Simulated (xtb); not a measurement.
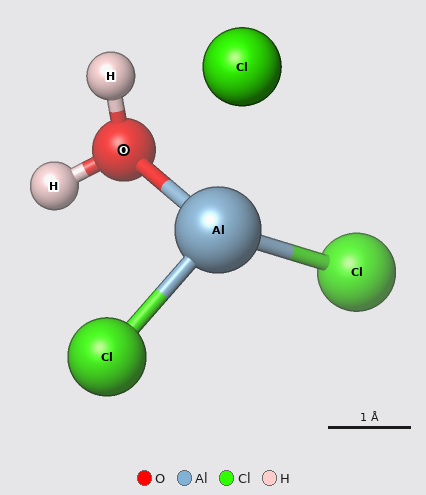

The structure (ball-and-stick view, seen at a tilt). Sticks mark near contacts. Bond lengths as drawn: Al–Cl 2.09 to 2.11 Å, Al–O 1.95 Å and H–O 0.97 Å.

**Run report: AlH2Cl3O, energy and gradient calculation**

System: AlH2Cl3O.
Method: GFN0-xTB (xtb 6.7.1).

A bond length was changed on purpose from its optimised value.

## The program's output
```
* xtb version 6.7.1
   ID    Z sym.   atoms
    1    8 o      1
    2   13 al     2
    3   17 cl     3-5
    4    1 h      6, 7

           -------------------------------------------------
          |                Calculation Setup                |
           -------------------------------------------------

          program call               : xtb coord --grad --gfn 0 --parallel 1
          coordinate file            : coord
          omp threads                :                     1

           -------------------------------------------------
          |                 G F N 0 - x T B                 |
           -------------------------------------------------

      * Hamiltonian:
        H0-scaling (s, p, d)           2.000000    2.486800    2.270000
        zeta-weighting                 1.000000
      * Dispersion:
        s8                             2.850000
        a1                             0.800000
        a2                             4.600000
        s9                             0.000000
      * Repulsion:
        kExp                           1.500000
        rExp                           1.000000
      * Coulomb:
        alpha                          0.000000
        third order                    atomic
        anisotropic                    false
      * Polar bond correction:
        rad-shift                      0.053700
        strength                      -0.012900
        en-exp                         3.484700
        en-scale                       0.509700

          ...................................................
          :                      SETUP                      :
          :.................................................:
          :  # basis functions                  48          :
          :  # atomic orbitals                  44          :
          :  # shells                           18          :
          :  # electrons                        32          :
          :  electronic temp.          300.0000000     K    :
          :  accuracy                    1.0000000          :
          :  -> integral cutoff          0.2500000E+02      :
          :  -> integral neglect         0.1000000E-07      :
          ...................................................
  Checking positiv definite overlap ...  done.

         #    Occupation            Energy/Eh            Energy/eV
      -------------------------------------------------------------
         1        2.0000           -0.9775709             -26.6011
       ...           ...                  ...                  ...
        10        2.0000           -0.4628227             -12.5940
        11        2.0000           -0.4559869             -12.4080
        12        2.0000           -0.4551348             -12.3848
        13        2.0000           -0.4527293             -12.3194
        14        2.0000           -0.4518325             -12.2950
        15        2.0000           -0.4501875             -12.2502
        16        2.0000           -0.4327249             -11.7750 (HOMO)
        17                         -0.2459484              -6.6926 (LUMO)
        18                         -0.2179395              -5.9304
        19                         -0.1399502              -3.8082
        20                         -0.0994141              -2.7052
        21                         -0.0944893              -2.5712
       ...                                ...                  ...
        44                          1.2795626              34.8187
      -------------------------------------------------------------
                  HL-Gap            0.1867765 Eh            5.0824 eV
             Fermi-level            0.0000000 Eh            0.0000 eV

 EHT (total)                   0 d,  0 h,  0 min,  0.008 sec
 EHT setup                      ...        0 min,  0.000 sec (  1.218%)
 Coordination number            ...        0 min,  0.000 sec (  0.323%)
 EEQ model density              ...        0 min,  0.000 sec (  0.470%)
 D4 Dispersion                  ...        0 min,  0.000 sec (  1.458%)
 Integral evaluation            ...        0 min,  0.003 sec ( 31.883%)
 Cholesky factorization         ...        0 min,  0.000 sec (  1.036%)
 Zeroth order Hamiltonian       ...        0 min,  0.001 sec (  8.474%)
 Gradient calculation           ...        0 min,  0.004 sec ( 53.089%)

         :::::::::::::::::::::::::::::::::::::::::::::::::::::
         ::                     SUMMARY                     ::
         :::::::::::::::::::::::::::::::::::::::::::::::::::::
         :: total energy             -18.633600179883 Eh    ::
         :: gradient norm              0.034410411156 Eh/a0 ::
         :: HOMO-LUMO gap              5.082446985695 eV    ::
         ::.................................................::
         :: H0 energy                -18.597663260745 Eh    ::
         :: repulsion energy           0.049745852532 Eh    ::
         :: electrostat energy        -0.083461988625 Eh    ::
         :: -> Gsolv                   0.000000000000 Eh    ::
         ::    -> Gsasa                0.000000000000 Eh    ::
         ::    -> Gshift               0.000000000000 Eh    ::
         :: dispersion energy         -0.002220783044 Eh    ::
         :: short-range corr.          0.000000000000 Eh    ::
         :: add. restraining           0.000000000000 Eh    ::
         :: total charge              -0.000000000000 e     ::
         :::::::::::::::::::::::::::::::::::::::::::::::::::::

           -------------------------------------------------
          |                Property Printout                |
           -------------------------------------------------

    * Orbital Energies and Occupations

         #    Occupation            Energy/Eh            Energy/eV
      -------------------------------------------------------------
         1        2.0000           -0.9775709             -26.6011
       ...           ...                  ...                  ...
         4        2.0000           -0.7093197             -19.3016
         5        2.0000           -0.5669790             -15.4283
         6        2.0000           -0.5086660             -13.8415
         7        2.0000           -0.4813580             -13.0984
         8        2.0000           -0.4733605             -12.8808
         9        2.0000           -0.4694588             -12.7746
        10        2.0000           -0.4628227             -12.5940
        11        2.0000           -0.4559869             -12.4080
        12        2.0000           -0.4551348             -12.3848
        13        2.0000           -0.4527293             -12.3194
        14        2.0000           -0.4518325             -12.2950
        15        2.0000           -0.4501875             -12.2502
        16        2.0000           -0.4327249             -11.7750 (HOMO)
        17                         -0.2459484              -6.6926 (LUMO)
        18                         -0.2179395              -5.9304
        19                         -0.1399502              -3.8082
        20                         -0.0994141              -2.7052
        21                         -0.0944893              -2.5712
        22                         -0.0911039              -2.4791
        23                         -0.0778212              -2.1176
        24                         -0.0690018              -1.8776
        25                         -0.0674347              -1.8350
        26                         -0.0662865              -1.8037
        27                         -0.0658901              -1.7930
       ...                                ...                  ...
        44                          1.2795626              34.8187
      -------------------------------------------------------------
                  HL-Gap            0.1867765 Eh            5.0824 eV
             Fermi-level            0.0000000 Eh            0.0000 eV

     #   Z          covCN         q      C6AA      α(0)
     1   8 o        2.319    -0.514    22.943     6.483
     2  13 al       2.725     0.397   136.709    22.786
     3  17 cl       0.767    -0.155   101.877    15.428
     4  17 cl       0.768    -0.131   101.116    15.370
     5  17 cl       0.477    -0.176   100.572    15.301
     6   1 h        0.806     0.290     0.753     1.363
     7   1 h        0.806     0.289     0.754     1.364

 Mol. C6AA /au·bohr⁶  :       2307.000798
 Mol. C8AA /au·bohr⁸  :     111622.545914
 Mol. α(0) /au        :         78.095617

Wiberg/Mayer (AO) data.
largest (>0.10) Wiberg bond orders for each atom

 ---------------------------------------------------------------------------
     #   Z sym  total        # sym  WBO       # sym  WBO       # sym  WBO
 ---------------------------------------------------------------------------
     1   8 o    2.534 --     6 h    0.967     7 h    0.962     2 al   0.527
     2  13 al   2.651 --     4 cl   0.885     3 cl   0.832     1 o    0.527
                             5 cl   0.384
     3  17 cl   0.922 --     2 al   0.832
     4  17 cl   0.960 --     2 al   0.885
     5  17 cl   0.436 --     2 al   0.384
     6   1 h    0.980 --     1 o    0.967
     7   1 h    0.987 --     1 o    0.962
 ---------------------------------------------------------------------------

Topologies differ in total number of bonds
Writing topology from bond orders to xtbtopo.mol

 dipole moment from electron density (au)
     X       Y       Z
  -1.0898   0.4374   3.0468  total (Debye):    8.300

           -------------------------------------------------
          | TOTAL ENERGY              -18.633600179883 Eh   |
          | GRADIENT NORM               0.034410411156 Eh/α |
          | HOMO-LUMO GAP               5.082446985695 eV   |
           -------------------------------------------------

------------------------------------------------------------------------
------------------------------------------------------------------------
 total:
 *  cpu-time:     0 d,  0 h,  0 min,  0.030 sec
 * ratio c/w:     1.000 speedup
 SCF:
 *  cpu-time:     0 d,  0 h,  0 min,  0.009 sec
 * ratio c/w:     1.000 speedup
```

## Standard error
```
normal termination of xtb
```

This output came from the following input.

## Input file (coord)
```
$coord
     -1.322090191311      0.183806101238      2.335370787966  o
      0.635477101189     -1.801918110519     -0.067415979496  al
      3.977646725202     -2.050228123295      2.098966049775  cl
     -1.406183003857     -5.143898761920     -0.595027513492  cl
      0.562760439914      1.632723371677     -3.954818833617  cl
     -1.855181931068      1.776656251685      1.617274860608  h
     -0.376282265935      0.518476597909      3.862080524051  h
$end
```

## File .CHRG
```
0
```

## File .UHF
```
0
```

Command:
```bash
xtb coord --grad --gfn 0 --parallel 1 | tee run.log
```

## Results in brief

- outcome: converged
- electrons treated: 32
- total energy: −18.633600 hartree
- dispersion energy: −0.002221 hartree
- basis functions: 48
- largest force: 1.046 eV/Å
- HOMO: −11.78 eV
- LUMO: −6.69 eV
- dipole moment: 8.30 D
- hardware: 1 thread of Intel Xeon @ 2.50GHz (Skylake/Cascade Lake), 192 GiB of memory available, shared host
- peak memory: 0.069 GiB
